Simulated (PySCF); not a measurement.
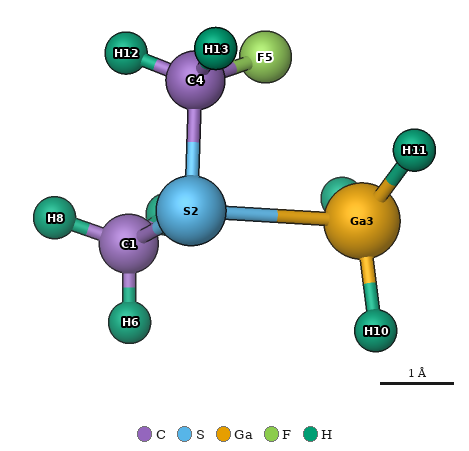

The structure (ball-and-stick view, seen at a tilt; atoms are numbered from 1 in the order of the input). Sticks mark near contacts. Bond lengths as drawn: C–F 1.37 Å, C–H 1.09 Å, C–S 1.81 to 1.82 Å, Ga–H 1.54 to 1.56 Å and Ga–S 2.56 Å.

NMR shielding calculation, with input and output: C2H8FGaS

The run: NMR shielding calculation of C2H8FGaS, SMILES C[S@@+]([GaH3-])CF. Method and program: GIAO PBE0/pcSseg-1 NMR shielding, non-relativistic, gas phase (PySCF 2.14.0).

The geometry comes from this level: GFN2-xTB. It belongs to a series of runs on one base structure; here: PBE0/pcSseg-1; conv 1e-11. Figures and captions count atoms from 1; the log counts them from 0 in places.

### Input
```
{"job": {"kind": "nmr", "xc": "PBE0", "basis": "pcSseg-1", "pop": false, "scf": {"conv": 1e-11}}, "charge": 0, "multiplicity": 1}
C     -0.850994    -1.499116     0.147399
S     -0.362015    -0.029388     1.093547
Ga     1.908748     0.263071    -0.050814
C     -1.032380     1.267024     0.021255
F     -0.223477     1.416244    -1.074322
H     -0.390575    -2.349682     0.643730
H     -0.478278    -1.425020    -0.873383
H     -1.932681    -1.593230     0.173438
H      1.633915    -0.369441    -1.436226
H      2.682879    -0.664976     0.928601
H      2.099560     1.778965     0.156676
H     -2.033125     0.999531    -0.326361
H     -1.025967     2.206505     0.578733
```

The first line tells a small driver script what to run in PySCF; the rest is the geometry in Å.

Run on 1 CPU thread, shared host.

Run as:
```bash
OMP_NUM_THREADS=1 python <driver script> task.json out
```

### What the program printed
```
final grid: 102032 points
cycle   1  E = -2502.9526127074  dE = -2.418e-01  |g| = 1.012e+00  |ddm| = 3.141e+00
cycle   2  E = -2502.8912187699  dE =  6.139e-02  |g| = 1.211e+00  |ddm| = 1.038e+00
cycle   3  E = -2503.0420068156  dE = -1.508e-01  |g| = 1.281e-01  |ddm| = 6.447e-01
cycle   4  E = -2503.0442492929  dE = -2.242e-03  |g| = 5.524e-02  |ddm| = 9.292e-02
cycle   5  E = -2503.0445999924  dE = -3.507e-04  |g| = 7.022e-03  |ddm| = 3.172e-02
cycle   6  E = -2503.0446093420  dE = -9.350e-06  |g| = 1.414e-03  |ddm| = 8.918e-03
cycle   7  E = -2503.0446098880  dE = -5.460e-07  |g| = 3.154e-04  |ddm| = 2.350e-03
cycle   8  E = -2503.0446099103  dE = -2.234e-08  |g| = 9.426e-05  |ddm| = 4.454e-04
cycle   9  E = -2503.0446099125  dE = -2.167e-09  |g| = 2.823e-05  |ddm| = 1.330e-04
cycle  10  E = -2503.0446099127  dE = -1.974e-10  |g| = 7.320e-06  |ddm| = 3.085e-05
cycle  11  E = -2503.0446099127  dE = -1.819e-11  |g| = 1.612e-06  |ddm| = 9.107e-06
cycle  12  E = -2503.0446099127  dE =  1.364e-12  |g| = 6.734e-07  |ddm| = 2.203e-06
converged SCF energy = -2503.0446099127

GIAO shielding tensors (ppm)
atom      isotropic    diamagn.    paramagn.     s11        s22        s33       span
  0 C      160.630     252.652     -92.022    146.342    147.339    188.207     41.865
  1 S      497.942    1057.783    -559.841    332.773    448.702    712.351    379.578
  2 Ga    1461.654    2637.207   -1175.553   1321.948   1506.122   1556.893    234.945
  3 C       96.409     245.925    -149.516     60.152     92.338    136.737     76.585
  4 F      377.433     475.619     -98.185    291.453    358.404    482.444    190.992
  5 H       29.166      29.847      -0.681     24.329     26.384     36.787     12.458
  6 H       28.672      30.530      -1.858     23.355     28.845     33.815     10.460
  7 H       29.352      29.783      -0.430     23.804     26.582     37.671     13.867
  8 H       27.302      29.316      -2.015     20.812     24.818     36.275     15.463
  9 H       27.164      29.046      -1.881     20.565     23.583     37.345     16.780
 10 H       27.108      29.123      -2.015     20.304     23.972     37.047     16.743
 11 H       26.417      29.036      -2.619     21.061     26.288     31.901     10.839
 12 H       26.248      28.718      -2.470     20.711     25.609     32.424     11.713
```

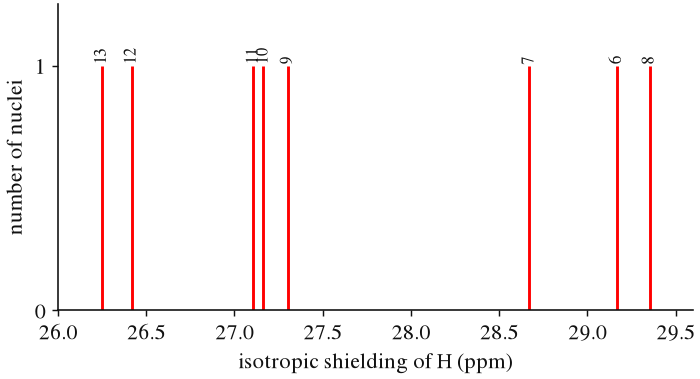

Isotropic shieldings of the hydrogen nuclei in this fixed geometry, labelled by atom number; shielding grows to the right, so chemical shift grows to the left. The least shielded is H13 (26.2 ppm), the most shielded H8 (29.4 ppm).

### Summary

```json
{"quantity": "outcome", "value": "converged"}
{"quantity": "total energy", "value": "−2503.044610 hartree"}
{"quantity": "HOMO", "value": "−7.35 eV"}
{"quantity": "LUMO", "value": "−0.07 eV"}
{"quantity": "dipole moment", "value": "5.36 D"}
{"quantity": "isotropic shielding, C", "value": "96.4 to 160.6 ppm"}
{"quantity": "isotropic shielding, S", "value": "497.9 ppm"}
{"quantity": "isotropic shielding, Ga", "value": "1461.7 ppm"}
{"quantity": "isotropic shielding, F", "value": "377.4 ppm"}
{"quantity": "isotropic shielding, H", "value": "26.2 to 29.4 ppm"}
{"quantity": "wall time", "value": "42 s"}
{"quantity": "peak memory", "value": "0.71 GiB"}
```

Settings chosen away from the usual ones: PBE0/pcSseg-1; conv 1e-11. Spin–orbit coupling is left out, which matters for the heavy atoms.

Hardware: one thread of Intel Xeon at 2.5 GHz. The machine was shared with other jobs.
